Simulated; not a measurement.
# F on Mo(100): change of the work function, part 2 of 5

How does F on the top site change the work function of Mo(100) as the layer fills?

Plane-wave DFT, PBE, built-in PAW (the session's first sound run).

So far, work function, upper face (eV): step 2 (the clean slab) 3.90.

## 3. Adsorbate added, k-mesh 4×4×1, coverage 0.111 ML

System of this step: Mo45F (F/Mo(100)). The cell holds 46 atoms: 45 Mo and 1 F. Its edges and angles: a = 9.450 Å, b = 9.450 Å, c = 26.262 Å, α = 90.0°, β = 90.0°, γ = 90.0°. Vacuum lies along c.

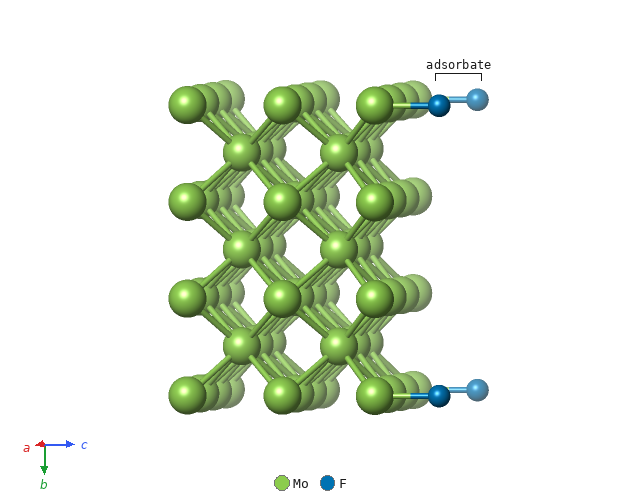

The cell of this step (molybdenum green, fluorine blue). Some periodic images of atoms are drawn too.

The clean slab as it ended is repeated in the plane and the adsorbate is set on one face; the cell's size fixes the coverage, and the k-mesh shrinks with it to keep the sampling density about even. Adsorbate and upper layers relax, since the dipole depends on the height.

Contents of input.yaml:

```yaml
crystal:
  lattice:
    - [9.45, 0.0, 0.0]
    - [0.0, 9.45, 0.0]
    - [0.0, 0.0, 26.261607017]
  atoms:
    - { symbol: Mo, position: [0.0, 0.0, 0.342705608] }
    - { symbol: Mo, position: [0.1666666667, 0.1666666667, 0.4026790894] }
    - { symbol: Mo, position: [0.0, 0.0, 0.4615525822] }
    - { symbol: Mo, position: [0.1666666667, 0.1666666667, 0.5241648391] }
    - { symbol: Mo, position: [0.0, 0.0, 0.5769489661] }
    - { symbol: Mo, position: [0.0, 0.3333333333, 0.342705608] }
    - { symbol: Mo, position: [0.1666666667, 0.5, 0.4026790894] }
    - { symbol: Mo, position: [0.0, 0.3333333333, 0.4615525822] }
    - { symbol: Mo, position: [0.1666666667, 0.5, 0.5241648391] }
    - { symbol: Mo, position: [0.0, 0.3333333333, 0.5769489661] }
    - { symbol: Mo, position: [0.0, 0.6666666667, 0.342705608] }
    - { symbol: Mo, position: [0.1666666667, 0.8333333333, 0.4026790894] }
    - { symbol: Mo, position: [0.0, 0.6666666667, 0.4615525822] }
    - { symbol: Mo, position: [0.1666666667, 0.8333333333, 0.5241648391] }
    - { symbol: Mo, position: [0.0, 0.6666666667, 0.5769489661] }
    - { symbol: Mo, position: [0.3333333333, 0.0, 0.342705608] }
    - { symbol: Mo, position: [0.5, 0.1666666667, 0.4026790894] }
    - { symbol: Mo, position: [0.3333333333, 0.0, 0.4615525822] }
    - { symbol: Mo, position: [0.5, 0.1666666667, 0.5241648391] }
    - { symbol: Mo, position: [0.3333333333, 0.0, 0.5769489661] }
    - { symbol: Mo, position: [0.3333333333, 0.3333333333, 0.342705608] }
    - { symbol: Mo, position: [0.5, 0.5, 0.4026790894] }
    - { symbol: Mo, position: [0.3333333333, 0.3333333333, 0.4615525822] }
    - { symbol: Mo, position: [0.5, 0.5, 0.5241648391] }
    - { symbol: Mo, position: [0.3333333333, 0.3333333333, 0.5769489661] }
    - { symbol: Mo, position: [0.3333333333, 0.6666666667, 0.342705608] }
    - { symbol: Mo, position: [0.5, 0.8333333333, 0.4026790894] }
    - { symbol: Mo, position: [0.3333333333, 0.6666666667, 0.4615525822] }
    - { symbol: Mo, position: [0.5, 0.8333333333, 0.5241648391] }
    - { symbol: Mo, position: [0.3333333333, 0.6666666667, 0.5769489661] }
    - { symbol: Mo, position: [0.6666666667, 0.0, 0.342705608] }
    - { symbol: Mo, position: [0.8333333333, 0.1666666667, 0.4026790894] }
    - { symbol: Mo, position: [0.6666666667, 0.0, 0.4615525822] }
    - { symbol: Mo, position: [0.8333333333, 0.1666666667, 0.5241648391] }
    - { symbol: Mo, position: [0.6666666667, 0.0, 0.5769489661] }
    - { symbol: Mo, position: [0.6666666667, 0.3333333333, 0.342705608] }
    - { symbol: Mo, position: [0.8333333333, 0.5, 0.4026790894] }
    - { symbol: Mo, position: [0.6666666667, 0.3333333333, 0.4615525822] }
    - { symbol: Mo, position: [0.8333333333, 0.5, 0.5241648391] }
    - { symbol: Mo, position: [0.6666666667, 0.3333333333, 0.5769489661] }
    - { symbol: Mo, position: [0.6666666667, 0.6666666667, 0.342705608] }
    - { symbol: Mo, position: [0.8333333333, 0.8333333333, 0.4026790894] }
    - { symbol: Mo, position: [0.6666666667, 0.6666666667, 0.4615525822] }
    - { symbol: Mo, position: [0.8333333333, 0.8333333333, 0.5241648391] }
    - { symbol: Mo, position: [0.6666666667, 0.6666666667, 0.5769489661] }
    - { symbol: F, position: [0.0, 0.0, 0.657294392] }
kpoints:
  mp_grid: { grid: [4, 4, 1] }
hamiltonian:
  xc: pbe
scf:
  occupations: { method: fermi_dirac, width: 0.1 }
  convergence: { dr2_threshold: 1.0e-08 }
efield:
  axis: 3
  dipole_correction: true
  ramp_position: 0.97
  ramp_width: 0.06
relax:
  f_tol: 0.02
  max_steps: 60
  constraints:
    - { sites: [0, 1, 5, 6, 10, 11, 15, 16, 20, 21, 25, 26, 30, 31, 35, 36, 40, 41] }
output:
  bader: true
  write_potential: true
  write_density: true
  volumetric_format: npy
```

On the command line:

```bash
$ dft run input.yaml --threads 4 --pin off --max-ram 12288MiB --backend cpu --events-out ev --progress --plain --runs-dir out
```

Numbers of over 12 decimals in the logs are rounded to 6 here.

The program printed:

```text
[...]
Crystal: 46 atoms, lattice volume = 2345.227 Å³
Basis set: ecut = 420 eV, 45759 PW (Γ), exchange–correlation on 128×128×360 points (8 copies of the dense FFT grid, shifted against one another)
Bands: 383, of which v1, the nominal top of the filled ones, is band 319 counted from 1 (318 counted from 0)
Symmetry: 8 space group operations
[...]
k-points: 6 of 16
[...]
SCF iter   1: F=—  HF=-223793.805386 eV  |F-HF|=—  |Δ(HF+E_count)|=         —  Δρ=7.59e-3  dr2=4.30e0  ethr=1.77e-3  p=-0.254 e·Å  D=-1.96e-2 V/Å  ΔV_dip=0.52 eV  dr2_dipole=1.84e-2  V_vac-E_F(+/−)=4.54/4.02 eV  ⟨swp⟩=10.7  Hψ=11882  notcnv=0
[...]
SCF iter  12: F=-223793.488648 eV  HF=-223793.488648 eV  |F-HF|=6.46e-9  |Δ(HF+E_count)|=   2.76e-8  Δρ=1.59e-7  dr2=1.77e-9  ethr=1.57e-12  p=-0.192 e·Å  D=-1.48e-2 V/Å  ΔV_dip=0.39 eV  dr2_dipole=1.27e-12  V_vac-E_F(+/−)=4.39/4.00 eV  ⟨swp⟩=9.7  Hψ=14577  notcnv=0
SCF 1 converged in 12 iterations: F = -223793.488648 eV  dr2 = 1.77e-9
[...]
relax step   1: F+E_penalty+E_count = -223793.48864837 eV  Δ(F+E_penalty+E_count) = +0.000e0 eV  max|allowed force component| = 3.054e0 eV/Å  Δτ_max = 0.0000 Å  (12 SCF iters, accepted)
[...]
SCF iter  10: F=-223793.782697 eV  HF=-223793.782697 eV  |F-HF|=2.23e-8  |Δ(HF+E_count)|=   6.34e-8  Δρ=3.49e-7  dr2=5.08e-9  ethr=1.57e-12  p=-0.122 e·Å  D=-9.40e-3 V/Å  ΔV_dip=0.25 eV  dr2_dipole=3.61e-10  V_vac-E_F(+/−)=4.24/4.00 eV  ⟨swp⟩=10.2  Hψ=15770  notcnv=0
SCF 2 converged in 10 iterations: F = -223793.782697 eV  dr2 = 5.08e-9
[...]
relax step   2: F+E_penalty+E_count = -223793.78269700 eV  Δ(F+E_penalty+E_count) = -2.940e-1 eV  max|allowed force component| = 7.994e-1 eV/Å  Δτ_max = 0.1964 Å  (10 SCF iters, accepted)
SCF iter   1: F=—  HF=-223793.852706 eV  |F-HF|=—  |Δ(HF+E_count)|=         —  Δρ=3.03e-3  dr2=4.23e-1  ethr=1.10e-3  p=-0.122 e·Å  D=-9.40e-3 V/Å  ΔV_dip=0.25 eV  dr2_dipole=4.84e-2  V_vac-E_F(+/−)=4.24/4.00 eV  ⟨swp⟩=3.8  Hψ=5091  notcnv=0
[...]
SCF iter  10: F=-223793.811638 eV  HF=-223793.811638 eV  |F-HF|=1.79e-8  |Δ(HF+E_count)|=   3.02e-8  Δρ=3.87e-7  dr2=9.50e-9  ethr=1.57e-12  p=-0.074 e·Å  D=-5.69e-3 V/Å  ΔV_dip=0.15 eV  dr2_dipole=1.90e-10  V_vac-E_F(+/−)=4.14/4.00 eV  ⟨swp⟩=10.7  Hψ=16553  notcnv=0
SCF 3 converged in 10 iterations: F = -223793.811638 eV  dr2 = 9.50e-9
relax step   3: F+E_penalty+E_count = -223793.81163840 eV  Δ(F+E_penalty+E_count) = -2.894e-2 eV  max|allowed force component| = 8.085e-1 eV/Å  Δτ_max = 0.1444 Å  (10 SCF iters, accepted)
[... from here on, the SCF cycles and remarks between the steps are left out ...]
relax step   4: F+E_penalty+E_count = -223793.83423926 eV  Δ(F+E_penalty+E_count) = -2.260e-2 eV  max|allowed force component| = 6.253e-2 eV/Å  Δτ_max = 0.0560 Å  (9 SCF iters, accepted)
relax step   5: F+E_penalty+E_count = -223793.83733672 eV  Δ(F+E_penalty+E_count) = -3.097e-3 eV  max|allowed force component| = 4.477e-2 eV/Å  Δτ_max = 0.0143 Å  (8 SCF iters, accepted)
relax step   6: F+E_penalty+E_count = -223793.85136076 eV  Δ(F+E_penalty+E_count) = -1.402e-2 eV  max|allowed force component| = 1.905e-1 eV/Å  Δτ_max = 0.0750 Å  (10 SCF iters, accepted)
relax step   7: F+E_penalty+E_count = -223793.71603202 eV  Δ(F+E_penalty+E_count) = +1.353e-1 eV  max|allowed force component| = 1.013e0 eV/Å  Δτ_max = 0.1968 Å  (11 SCF iters, rejected (line search))
relax step   8: F+E_penalty+E_count = -223793.90820898 eV  Δ(F+E_penalty+E_count) = -5.685e-2 eV  max|allowed force component| = 2.380e-1 eV/Å  Δτ_max = 0.0984 Å  (11 SCF iters, accepted)
relax step   9: F+E_penalty+E_count = -223793.91954698 eV  Δ(F+E_penalty+E_count) = -1.134e-2 eV  max|allowed force component| = 5.459e-1 eV/Å  Δτ_max = 0.0979 Å  (11 SCF iters, accepted)
relax step  10: F+E_penalty+E_count = -223793.98104799 eV  Δ(F+E_penalty+E_count) = -6.150e-2 eV  max|allowed force component| = 2.929e-1 eV/Å  Δτ_max = 0.0601 Å  (10 SCF iters, accepted)
relax step  11: F+E_penalty+E_count = -223793.98428689 eV  Δ(F+E_penalty+E_count) = -3.239e-3 eV  max|allowed force component| = 2.858e-1 eV/Å  Δτ_max = 0.0525 Å  (10 SCF iters, accepted)
relax step  12: F+E_penalty+E_count = -223793.99874540 eV  Δ(F+E_penalty+E_count) = -1.446e-2 eV  max|allowed force component| = 3.048e-2 eV/Å  Δτ_max = 0.0312 Å  (9 SCF iters, accepted)
SCF iter   1: F=—  HF=-223793.997839 eV  |F-HF|=—  |Δ(HF+E_count)|=         —  Δρ=5.25e-4  dr2=2.52e-2  ethr=3.07e-5  p=-0.175 e·Å  D=-1.35e-2 V/Å  ΔV_dip=0.36 eV  dr2_dipole=3.66e-3  V_vac-E_F(+/−)=4.34/3.98 eV  ⟨swp⟩=2.0  Hψ=3169  notcnv=0
[...]
SCF iter   9: F=-223793.998612 eV  HF=-223793.998612 eV  |F-HF|=2.36e-9  |Δ(HF+E_count)|=   9.95e-9  Δρ=2.61e-7  dr2=4.27e-9  ethr=1.57e-12  p=-0.175 e·Å  D=-1.35e-2 V/Å  ΔV_dip=0.36 eV  dr2_dipole=3.57e-11  V_vac-E_F(+/−)=4.34/3.98 eV  ⟨swp⟩=9.7  Hψ=14687  notcnv=0
SCF 13 converged in 9 iterations: F = -223793.998612 eV  dr2 = 4.27e-9
relax step  13: F+E_penalty+E_count = -223793.99861163 eV  Δ(F+E_penalty+E_count) = +1.338e-4 eV  max|allowed force component| = 1.775e-2 eV/Å  Δτ_max = 0.0081 Å  (9 SCF iters, accepted)
NSCF: frozen V_eff on 6 k-points
[...]
SCF converged after 9 iterations
Free energy (F): -223793.998612 eV
[...]
Internal energy: -223792.317718 eV  (E = F + TS)
E sigma→0 (E₀):  -223793.158165 eV
Entropy (-TS):   -1.680893 eV (-36.541 meV/atom)
Fermi energy:    3.508716 eV
Dipole field:    D = -0.013543 V/Å  (p = -0.175521 e·Å, saw-weighted, corrected)
Work function:   Φ+ = 4.3384 eV   Φ− = 3.9827 eV
[...]
--- Forces (eV/Å), atoms counted from 1 ---
  atom   1  Mo     0.00000000     0.00000000     1.06250231
  atom   2  Mo    -0.01945048    -0.01945048    -1.13683307
  atom   3  Mo     0.00000000     0.00000000     0.00468359
  atom   4  Mo     0.00472116     0.00472116     0.01321176
  atom   5  Mo     0.00000000     0.00000000     0.01091563
  atom   6  Mo     0.00000000    -0.07552780     1.20317461
  atom   7  Mo     0.07879591     0.00000000    -1.23362558
  atom   8  Mo     0.00000000    -0.01004024    -0.01255552
  atom   9  Mo     0.00802952     0.00000000     0.01630536
  atom  10  Mo     0.00000000     0.00088610     0.01197610
  atom  11  Mo     0.00000000     0.07552780     1.20317461
  atom  12  Mo    -0.01945048     0.01945048    -1.13683307
  atom  13  Mo     0.00000000     0.01004024    -0.01255552
  atom  14  Mo     0.00472116    -0.00472116     0.01321176
  atom  15  Mo     0.00000000    -0.00088610     0.01197610
  atom  16  Mo    -0.07552780     0.00000000     1.20317461
  atom  17  Mo     0.00000000     0.07879591    -1.23362558
  atom  18  Mo    -0.01004024     0.00000000    -0.01255552
  atom  19  Mo     0.00000000     0.00802952     0.01630536
  atom  20  Mo     0.00088610     0.00000000     0.01197610
  atom  21  Mo     0.00321415     0.00321415     1.11629017
  atom  22  Mo    -0.00000000     0.00000000    -1.03241043
  atom  23  Mo    -0.00885886    -0.00885886    -0.00854600
  atom  24  Mo    -0.00000000     0.00000000     0.01251759
  atom  25  Mo    -0.00008787    -0.00008787     0.01775047
  atom  26  Mo     0.00321415    -0.00321415     1.11629017
  atom  27  Mo     0.00000000    -0.07879591    -1.23362558
  atom  28  Mo    -0.00885886     0.00885886    -0.00854600
  atom  29  Mo     0.00000000    -0.00802952     0.01630536
  atom  30  Mo    -0.00008787     0.00008787     0.01775047
  atom  31  Mo     0.07552780     0.00000000     1.20317461
  atom  32  Mo     0.01945048    -0.01945048    -1.13683307
  atom  33  Mo     0.01004024     0.00000000    -0.01255552
  atom  34  Mo    -0.00472116     0.00472116     0.01321176
  atom  35  Mo    -0.00088610     0.00000000     0.01197610
  atom  36  Mo    -0.00321415     0.00321415     1.11629017
  atom  37  Mo    -0.07879591     0.00000000    -1.23362558
  atom  38  Mo     0.00885886    -0.00885886    -0.00854600
  atom  39  Mo    -0.00802952     0.00000000     0.01630536
  atom  40  Mo     0.00008787    -0.00008787     0.01775047
  atom  41  Mo    -0.00321415    -0.00321415     1.11629017
  atom  42  Mo     0.01945048     0.01945048    -1.13683307
  atom  43  Mo     0.00885886     0.00885886    -0.00854600
  atom  44  Mo    -0.00472116    -0.00472116     0.01321176
  atom  45  Mo     0.00008787     0.00008787     0.01775047
  atom  46  F      0.00000000     0.00000000    -0.00676721
  max |Σ_I F_I| component: 3.46e-5 eV/Å
--- Band table (eV; the first three rows and the last of 6) ---
  k-point 0: bands = [... 315 lower, 3.5101, 3.5116, 3.5116, 3.5176, 3.6033, 3.6033, 3.6414, 3.6729, ... 60 higher]
  k-point 1: bands = [... 315 lower, 3.3921, 3.4598, 3.4739, 3.5322, 3.5629, 3.5673, 3.6289, 3.6882, ... 60 higher]
  k-point 2: bands = [... 315 lower, 3.3710, 3.4155, 3.4725, 3.5204, 3.5259, 3.5331, 3.7063, 3.7307, ... 60 higher]
  k-point 5: bands = [... 315 lower, 3.5313, 3.5472, 3.5533, 3.5983, 3.6166, 3.6166, 3.6267, 3.6425, ... 60 higher]
--- Relaxed structure (13 steps of the walk, 12 accepted, 0 SCFs on fresh bases) ---
  F+E_penalty+E_count = -223793.99861163 eV   max|allowed force component| = 1.775e-2 eV/Å
  atoms:
    - { symbol: Mo, position: [0.0, 0.0, 0.342705608] }
    - { symbol: Mo, position: [0.1666666667, 0.1666666667, 0.4026790894] }
    - { symbol: Mo, position: [0, 0.0, 0.460364] }
    - { symbol: Mo, position: [0.164861, 0.164861, 0.523996] }
    - { symbol: Mo, position: [0, 0.0, 0.579614] }
    - { symbol: Mo, position: [0.0, 0.3333333333, 0.342705608] }
    - { symbol: Mo, position: [0.1666666667, 0.5, 0.4026790894] }
    - { symbol: Mo, position: [0, 0.333527, 0.462813] }
    - { symbol: Mo, position: [0.170951, 0.5, 0.522912] }
    - { symbol: Mo, position: [0, 0.360115, 0.579162] }
    - { symbol: Mo, position: [0.0, 0.6666666667, 0.342705608] }
    - { symbol: Mo, position: [0.1666666667, 0.8333333333, 0.4026790894] }
    - { symbol: Mo, position: [0, 0.666473, 0.462813] }
    - { symbol: Mo, position: [0.164861, 0.835139, 0.523996] }
    - { symbol: Mo, position: [0, 0.639885, 0.579162] }
    - { symbol: Mo, position: [0.3333333333, 0.0, 0.342705608] }
    - { symbol: Mo, position: [0.5, 0.1666666667, 0.4026790894] }
    - { symbol: Mo, position: [0.333527, 0, 0.462813] }
    - { symbol: Mo, position: [0.5, 0.170951, 0.522912] }
    - { symbol: Mo, position: [0.360115, 0, 0.579162] }
    - { symbol: Mo, position: [0.3333333333, 0.3333333333, 0.342705608] }
    - { symbol: Mo, position: [0.5, 0.5, 0.4026790894] }
    - { symbol: Mo, position: [0.334029, 0.334029, 0.461100] }
    - { symbol: Mo, position: [0.5, 0.5, 0.525843] }
    - { symbol: Mo, position: [0.322241, 0.322241, 0.577449] }
    - { symbol: Mo, position: [0.3333333333, 0.6666666667, 0.342705608] }
    - { symbol: Mo, position: [0.5, 0.8333333333, 0.4026790894] }
    - { symbol: Mo, position: [0.334029, 0.665971, 0.461100] }
    - { symbol: Mo, position: [0.5, 0.829049, 0.522912] }
    - { symbol: Mo, position: [0.322241, 0.677759, 0.577449] }
    - { symbol: Mo, position: [0.6666666667, 0.0, 0.342705608] }
    - { symbol: Mo, position: [0.8333333333, 0.1666666667, 0.4026790894] }
    - { symbol: Mo, position: [0.666473, 0, 0.462813] }
    - { symbol: Mo, position: [0.835139, 0.164861, 0.523996] }
    - { symbol: Mo, position: [0.639885, 0, 0.579162] }
    - { symbol: Mo, position: [0.6666666667, 0.3333333333, 0.342705608] }
    - { symbol: Mo, position: [0.8333333333, 0.5, 0.4026790894] }
    - { symbol: Mo, position: [0.665971, 0.334029, 0.461100] }
    - { symbol: Mo, position: [0.829049, 0.5, 0.522912] }
    - { symbol: Mo, position: [0.677759, 0.322241, 0.577449] }
    - { symbol: Mo, position: [0.6666666667, 0.6666666667, 0.342705608] }
    - { symbol: Mo, position: [0.8333333333, 0.8333333333, 0.4026790894] }
    - { symbol: Mo, position: [0.665971, 0.665971, 0.461100] }
    - { symbol: Mo, position: [0.835139, 0.835139, 0.523996] }
    - { symbol: Mo, position: [0.677759, 0.677759, 0.577449] }
    - { symbol: F, position: [0, 0.0, 0.652463] }
--- Bader charges: 46 sites ---
  site symbol  charge [e]  shift [e]
     0     Mo     -0.0637     0.0000
     1     Mo      0.0446     0.0000
     2     Mo      0.0619     0.0000
     3     Mo      0.0290     0.0000
     4     Mo      0.3932     0.0011
     5     Mo     -0.0751     0.0000
     6     Mo      0.0487     0.0000
     7     Mo      0.0443     0.0000
     8     Mo      0.0647     0.0001
     9     Mo     -0.0112     0.0000
    10     Mo     -0.0751     0.0000
    11     Mo      0.0446     0.0000
    12     Mo      0.0443     0.0000
    13     Mo      0.0290     0.0000
    14     Mo     -0.0112     0.0000
    15     Mo     -0.0751     0.0000
    16     Mo      0.0486     0.0000
    17     Mo      0.0443     0.0000
    18     Mo      0.0647     0.0001
    19     Mo     -0.0112     0.0000
    20     Mo     -0.0672     0.0000
    21     Mo      0.0389     0.0000
    22     Mo      0.0694     0.0000
    23     Mo      0.0417     0.0000
    24     Mo     -0.0970     0.0001
    25     Mo     -0.0672     0.0000
    26     Mo      0.0486     0.0000
    27     Mo      0.0694     0.0000
    28     Mo      0.0647     0.0001
    29     Mo     -0.0971     0.0001
    30     Mo     -0.0751     0.0000
    31     Mo      0.0445     0.0000
    32     Mo      0.0443     0.0000
    33     Mo      0.0290     0.0000
    34     Mo     -0.0112     0.0000
    35     Mo     -0.0671     0.0000
    36     Mo      0.0486     0.0000
    37     Mo      0.0694     0.0000
    38     Mo      0.0647     0.0001
    39     Mo     -0.0970     0.0001
    40     Mo     -0.0672     0.0000
    41     Mo      0.0446     0.0000
    42     Mo      0.0694     0.0000
    43     Mo      0.0290     0.0000
    44     Mo     -0.0971     0.0001
    45      F     -0.6720     0.0010
  estimated error of the sums over rays = 8.2e-4 e
```

Run time: 57 min. Hardware: 4 threads of Arm Neoverse V1, shared host; peak memory 9 GiB.

This run has no spin polarisation although its electron count is odd.

The steps of the relaxation:

```csv
step,energy less that of the first step (eV),largest force component (eV/Å)
1,0.0000,3.0545
2,-0.2940,0.7994
3,-0.3230,0.8085
4,-0.3456,0.0625
5,-0.3487,0.0448
6,-0.3627,0.1905
7,-0.2274,1.0133
8,-0.4196,0.2380
9,-0.4309,0.5459
10,-0.4924,0.2929
11,-0.4956,0.2858
12,-0.5101,0.0305
13,-0.5100,0.0177
```

Relaxation step 7 was tried and not accepted.

The run keeps the 8 symmetry operations that it works with, so distortions that break them were not tested.

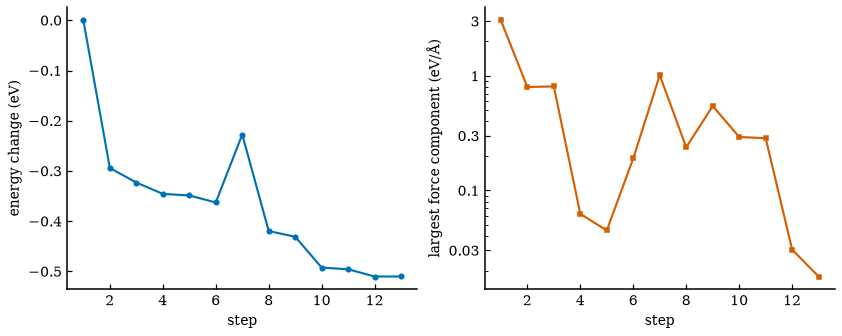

Energy and largest force along the relaxation.

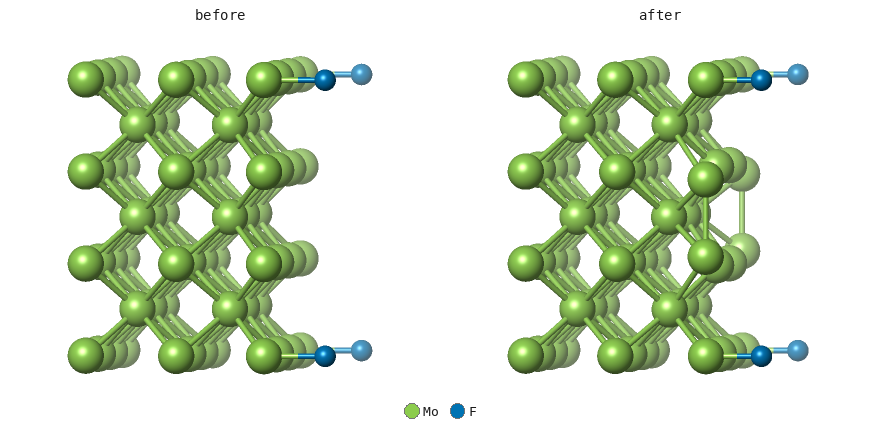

The structure before and after the relaxation, drawn at the same scale.

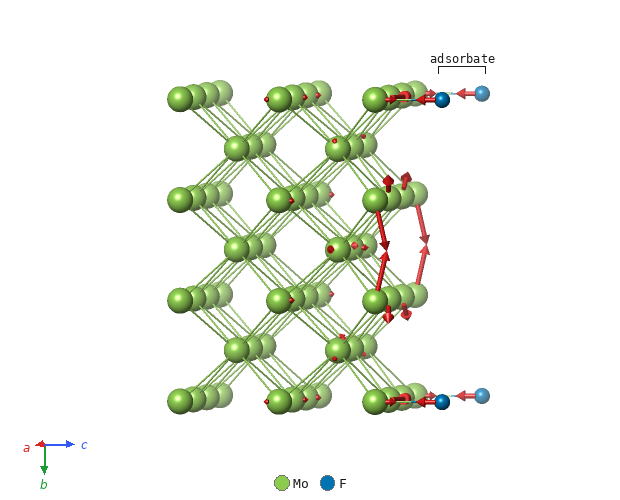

Displacements in the relaxation, exaggerated; the longest in the cell stands for 0.26 Å. Some periodic images of atoms are drawn too.

The atoms that moved most (Å):

```csv
atom,dx,dy,dz,length
Mo15,0.000,-0.253,0.058,0.260
Mo35,-0.253,0.000,0.058,0.260
Mo20,0.253,0.000,0.058,0.260
Mo10,0.000,0.253,0.058,0.260
Mo25,-0.105,-0.105,0.013,0.149
Mo30,-0.105,0.105,0.013,0.149
Mo40,0.105,-0.105,0.013,0.149
Mo45,0.105,0.105,0.013,0.149
```

This step gave:

```yaml
energy_at_zero_smearing: -223793.1582 eV
work_function_upper_face: 4.338 eV
work_function_lower_face: 3.983 eV
dipole_along_the_normal: -0.1755 e·Å
step_between_the_vacuum_levels: 0.3557 eV
```

[end of part 2 of 5]

[Logs are printed without paths, hosts, clocks, repeated set-up lines and the standing remarks that a program may print on its own settings, such as how far it seeks lower states.]

[Hosts, paths, dates, database ids (printed as entryN), source tags and the programs' standing remarks are cut or masked in the printed files.]

[Maps of the electrostatic potential energy from the program leave out the sawtooth potential of an applied field or a dipole correction, so their vacuum need not be flat; planar profiles and work functions include it.]
